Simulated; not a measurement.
Geometry relaxation, with input and output: Si$_{2}$H$_{3}$

- system: Si$_{2}$H$_{3}$, multiplicity 2, SMILES [Si][SiH3]
- method: UKS PBE-D4/def2-SVP

The geometry comes from this level: GFN2-xTB.

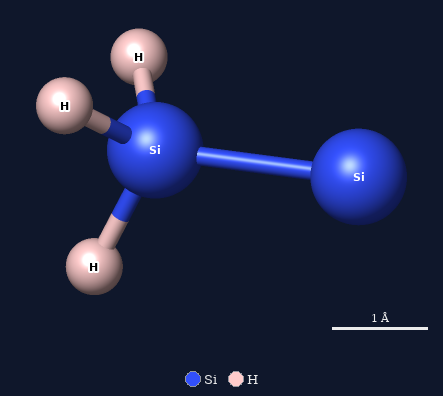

Figure 1. The starting structure (ball-and-stick view, seen at a tilt). Bond lengths as drawn: H–Si 1.48 Å and Si–Si 2.28 Å.

## Key numbers

- outcome: converged
- total energy: −15787.9411 eV
- mean-field energy: −15787.8481 eV
- ⟨S²⟩: 0.754
- SCF solution under orbital rotations: stable
- largest force (length of the vector) at the end: 0.007 eV/Å
- hardware: 2 threads of Arm Neoverse V1, 24 GiB of memory available, shared host
- wall time: 14 s (CPU time 27 s)
- peak memory: 0.11 GiB

## The input
```yaml
crystal:
  periodic: [false, false, false]
  atoms:
    - { symbol: Si, position_ang: [1.22919, 0.00062, -0.00968] }
    - { symbol: Si, position_ang: [-1.0488, -0.00038, 0.00822] }
    - { symbol: H, position_ang: [-1.68027, 1.31286, -0.24121] }
    - { symbol: H, position_ang: [-1.66072, -0.44144, 1.2854] }
    - { symbol: H, position_ang: [-1.68529, -0.87783, -0.99715] }
magnetization:
  spin_polarized: true
  initial_magnetization: 1
basis:
  gaussian: { orbitals: def2-SVP }
hamiltonian:
  xc: pbe
  dispersion: d4
relax:
  f_tol: 0.03
  max_steps: 200
```

Launched with:
```bash
dft run input.yaml --threads 2 --pin off --max-ram 5120MiB --backend cpu --events-out ev --progress --plain --runs-dir out
```

## The program's output
```
The last accepted step is kept in [file] (removed where the run ends without a failure and the disk answers)
Engine: dft, aarch64-unknown-linux-gnu
Functional definition: PBE
  parameter kappa = 0.804
  parameter beta = 0.06672455060314922
  exchange = pbe_x(kappa = kappa, mu = beta*pi^2/3)
  correlation = pbe_c(beta = beta)
566 factors; their error is unknown
mean field evaluation 1: about -15786.4625 eV, gradient 1.1e1 eV
mean field evaluation 2: about -15784.3924 eV, gradient 1.8e1 eV
mean field evaluation 4: about -15787.7452 eV, gradient 9.5e-1 eV
mean field evaluation 8: about -15787.6922 eV, gradient 4.0e-2 eV
mean field evaluation 16: about -15787.6922 eV, gradient 8.2e-4 eV
mean field evaluation 32: about -15787.6922 eV, gradient 9.6e-6 eV
mean field evaluation 64: about -15787.6923 eV, gradient 6.0e-3 eV
mean field -15787.69222150 eV, -580.1869878579 hartree, gradient 1.5e-9 eV, S^2 0.753550; 5 other end points of the search recorded, 0 dependent functions left out
the calculation of the forces begins
reference -15787.69225206 eV, -580.1869889810 hartree; 16, 15 occupied and 35, 36 virtual orbitals, 566 factors
relax step   1: F+E_penalty+E_count = -15787.78581109 eV  Δ(F+E_penalty+E_count) = +0.000e0 eV  max|allowed force component| = 1.228e0 eV/Å  Δτ_max = 0.0000 Å  (281 SCF iters, accepted)
these checks for a lower state are left out or cut short: starts, cluster_reference, orbital_swaps, neighbouring_geometries, increment
566 factors; their error is unknown
mean field evaluation 96: about -15787.8328 eV, gradient 6.0e-6 eV
mean field -15787.83275909 eV, -580.1921525191 hartree, gradient 6.7e-8 eV, S^2 0.753581; 0 other end points of the search recorded, 0 dependent functions left out
the calculation of the forces begins
reference -15787.83278967 eV, -580.1921536428 hartree; 16, 15 occupied and 35, 36 virtual orbitals, 566 factors
relax step   2: F+E_penalty+E_count = -15787.92580181 eV  Δ(F+E_penalty+E_count) = -1.400e-1 eV  max|allowed force component| = 2.655e-1 eV/Å  Δτ_max = 0.0971 Å  (76 SCF iters, accepted)
these checks for a lower state are left out or cut short: starts, cluster_reference, orbital_swaps, neighbouring_geometries, increment
566 factors; their error is unknown
mean field -15787.84526748 eV, -580.1926121939 hartree, gradient 5.8e-6 eV, S^2 0.753650; 0 other end points of the search recorded, 0 dependent functions left out
the calculation of the forces begins
reference -15787.84529810 eV, -580.1926133193 hartree; 16, 15 occupied and 35, 36 virtual orbitals, 566 factors
relax step   3: F+E_penalty+E_count = -15787.93784619 eV  Δ(F+E_penalty+E_count) = -1.204e-2 eV  max|allowed force component| = 1.207e-1 eV/Å  Δτ_max = 0.0667 Å  (52 SCF iters, accepted)
these checks for a lower state are left out or cut short: starts, cluster_reference, orbital_swaps, neighbouring_geometries, increment
566 factors; their error is unknown
mean field -15787.84715932 eV, -580.1926817180 hartree, gradient 7.4e-6 eV, S^2 0.753672; 0 other end points of the search recorded, 0 dependent functions left out
the calculation of the forces begins
reference -15787.84718989 eV, -580.1926828413 hartree; 16, 15 occupied and 35, 36 virtual orbitals, 566 factors
relax step   4: F+E_penalty+E_count = -15787.93994210 eV  Δ(F+E_penalty+E_count) = -2.096e-3 eV  max|allowed force component| = 6.194e-2 eV/Å  Δτ_max = 0.0239 Å  (53 SCF iters, accepted)
these checks for a lower state are left out or cut short: starts, cluster_reference, orbital_swaps, neighbouring_geometries, increment
566 factors; their error is unknown
mean field evaluation 128: about -15787.8480 eV, gradient 2.0e-5 eV
mean field -15787.84799658 eV, -580.1927124867 hartree, gradient 3.6e-6 eV, S^2 0.753730; 0 other end points of the search recorded, 0 dependent functions left out
the calculation of the forces begins
reference -15787.84802713 eV, -580.1927136091 hartree; 16, 15 occupied and 35, 36 virtual orbitals, 566 factors
relax step   5: F+E_penalty+E_count = -15787.94090625 eV  Δ(F+E_penalty+E_count) = -9.642e-4 eV  max|allowed force component| = 4.118e-2 eV/Å  Δτ_max = 0.0396 Å  (41 SCF iters, accepted)
these checks for a lower state are left out or cut short: starts, cluster_reference, orbital_swaps, neighbouring_geometries, increment
566 factors; their error is unknown
mean field -15787.84806935 eV, -580.1927151610 hartree, gradient 7.0e-6 eV, S^2 0.753736; 0 other end points of the search recorded, 0 dependent functions left out
the calculation of the forces begins
reference -15787.84809990 eV, -580.1927162834 hartree; 16, 15 occupied and 35, 36 virtual orbitals, 566 factors
relax step   6: F+E_penalty+E_count = -15787.94107439 eV  Δ(F+E_penalty+E_count) = -1.681e-4 eV  max|allowed force component| = 4.807e-3 eV/Å  Δτ_max = 0.0093 Å  (38 SCF iters, accepted)
566 factors; their error is unknown
mean field evaluation 160: about -15787.8481 eV, gradient 2.7e-4 eV
```

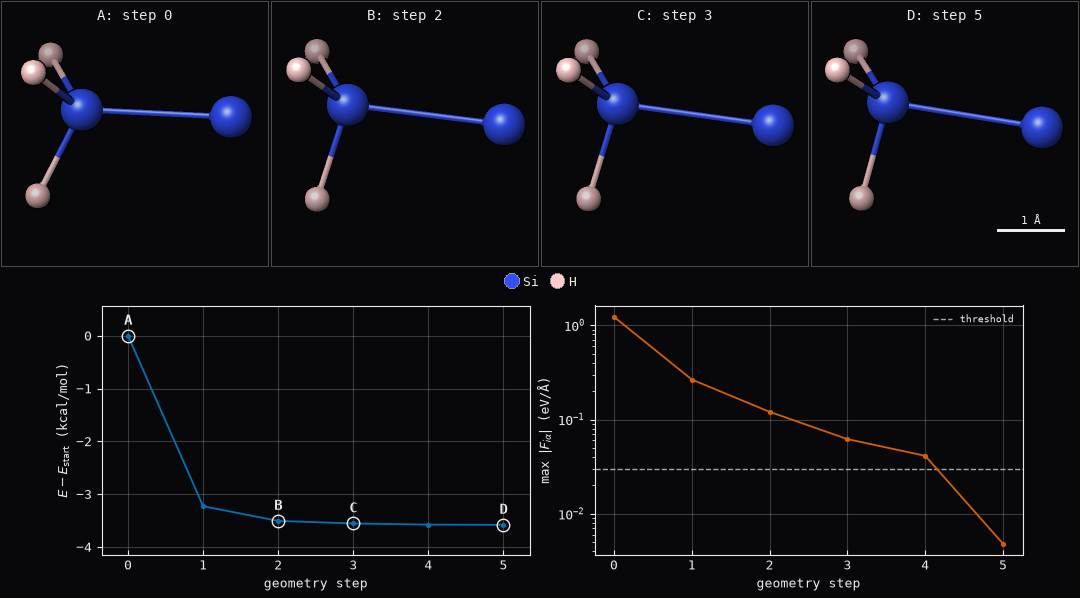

Figure 2. Frames of the relaxation (ball-and-stick view, seen at a tilt) above the curves, on which the letters mark them (the first geometry is step 0 here and step 1 in the log).

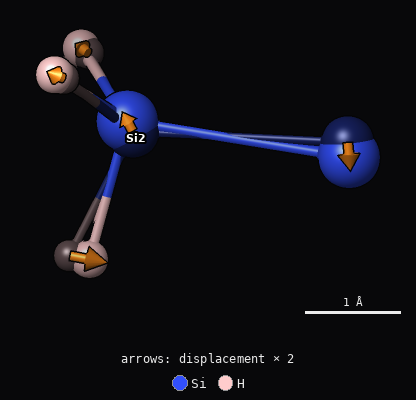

Figure 3. Start (faint) and end (solid) with the displacements as orange arrows, magnified 2 times (ball-and-stick view, seen at a tilt). The two geometries are laid on each other by the best rigid fit. The largest move after the best rigid fit is that of H4, 0.21 Å. Largest moves by element: H 0.21 Å, Si 0.16 Å. Distances before and after: Si1–Si2 2.278 → 2.377 Å, Si2–H4 1.483 → 1.523 Å, Si2–H3 1.478 → 1.510 Å. Among the angles that change: Si1–Si2–H4 114.8° → 96.7°, H3–Si2–H5 103.2° → 108.1°, H3–Si2–H4 103.5° → 106.9°. The energy falls by 3.58 kcal/mol in 5 geometry steps. Largest force component: 1.2 eV/Å at the start, 0.0048 eV/Å at the end. (Atoms are counted from 1 in the order of the input.)

```
mean field -15787.84806935 eV, -580.1927151610 hartree, gradient 7.0e-6 eV, S^2 0.753736; 6 other end points of the search recorded, 0 dependent functions left out
the calculation of the forces begins
reference -15787.84809990 eV, -580.1927162834 hartree; 16, 15 occupied and 35, 36 virtual orbitals, 566 factors
Total energy: -15787.94110493 eV, -580.1961341554 hartree
Atom 0 at     1.251242    -0.054079     0.141834 Å, force     0.000949     0.002441     0.001012 eV/Å
Atom 1 at    -1.112602     0.035217    -0.092423 Å, force     0.004368     0.000468    -0.001915 eV/Å
Atom 2 at    -1.767056     1.386308    -0.258346 Å, force     0.001278     0.003826     0.001179 eV/Å
Atom 3 at    -1.449796    -0.449428     1.311988 Å, force    -0.001902    -0.001928     0.000211 eV/Å
Atom 4 at    -1.767677    -0.924188    -1.057473 Å, force    -0.004693    -0.004807    -0.000487 eV/Å
Dipole moment:     0.024682     0.017573    -0.050311 e Å
```

## Trajectory as extended XYZ (Å, eV, eV/Å), 6 frames, from step=1 to step=6
```
5
Properties=species:S:1:pos:R:3:forces:R:3 step=1 energy=-15787.78581
Si    1.2292    0.0006   -0.0097    1.2284  -0.0430   0.1048
Si   -1.0488   -0.0004    0.0082   -0.9362   0.0569  -0.1451
H    -1.6803    1.3129   -0.2412   -0.1663   0.6780  -0.0952
H    -1.6607   -0.4414    1.2854    0.0359  -0.2170   0.6318
H    -1.6853   -0.8778   -0.9971   -0.1618  -0.4749  -0.4963
5
Properties=species:S:1:pos:R:3:forces:R:3 step=2 energy=-15787.92580
Si    1.2537   -0.0186    0.0401    0.2655  -0.0259   0.0733
Si   -1.1112    0.0120   -0.0247   -0.1616   0.0186  -0.0585
H    -1.7031    1.3781   -0.2570   -0.0775   0.0659   0.0061
H    -1.5811   -0.4588    1.3382    0.0508  -0.0049   0.0128
H    -1.7042   -0.9189   -1.0510   -0.0771  -0.0537  -0.0337
5
Properties=species:S:1:pos:R:3:forces:R:3 step=3 energy=-15787.93785
Si    1.2818   -0.0382    0.0974   -0.1207  -0.0005   0.0080
Si   -1.1138    0.0238   -0.0591    0.0430   0.0136  -0.0538
H    -1.7480    1.3834   -0.2621    0.0275  -0.0320   0.0272
H    -1.5163   -0.4554    1.3275    0.0247   0.0085  -0.0239
H    -1.7496   -0.9197   -1.0581    0.0254   0.0104   0.0426
5
Properties=species:S:1:pos:R:3:forces:R:3 step=4 energy=-15787.93994
Si    1.2678   -0.0417    0.1121   -0.0619  -0.0016   0.0056
Si   -1.1158    0.0272   -0.0717    0.0535   0.0117  -0.0388
H    -1.7497    1.3875   -0.2578    0.0013  -0.0260   0.0046
H    -1.4937   -0.4533    1.3202    0.0055  -0.0027   0.0087
H    -1.7544   -0.9259   -1.0572    0.0016   0.0185   0.0199
5
Properties=species:S:1:pos:R:3:forces:R:3 step=5 energy=-15787.94091
Si    1.2578   -0.0475    0.1419   -0.0412  -0.0032  -0.0074
Si   -1.1118    0.0315   -0.0927    0.0251   0.0089   0.0095
H    -1.7614    1.3851   -0.2583    0.0026   0.0036  -0.0006
H    -1.4554   -0.4512    1.3104    0.0038  -0.0014   0.0063
H    -1.7750   -0.9242   -1.0558    0.0097  -0.0078  -0.0079
5
Properties=species:S:1:pos:R:3:forces:R:3 step=6 energy=-15787.94107
Si    1.2512   -0.0541    0.1418    0.0009   0.0024   0.0010
Si   -1.1126    0.0352   -0.0924    0.0044   0.0005  -0.0019
H    -1.7671    1.3863   -0.2583    0.0013   0.0038   0.0012
H    -1.4498   -0.4494    1.3120   -0.0019  -0.0019   0.0002
H    -1.7677   -0.9242   -1.0575   -0.0047  -0.0048  -0.0005
```
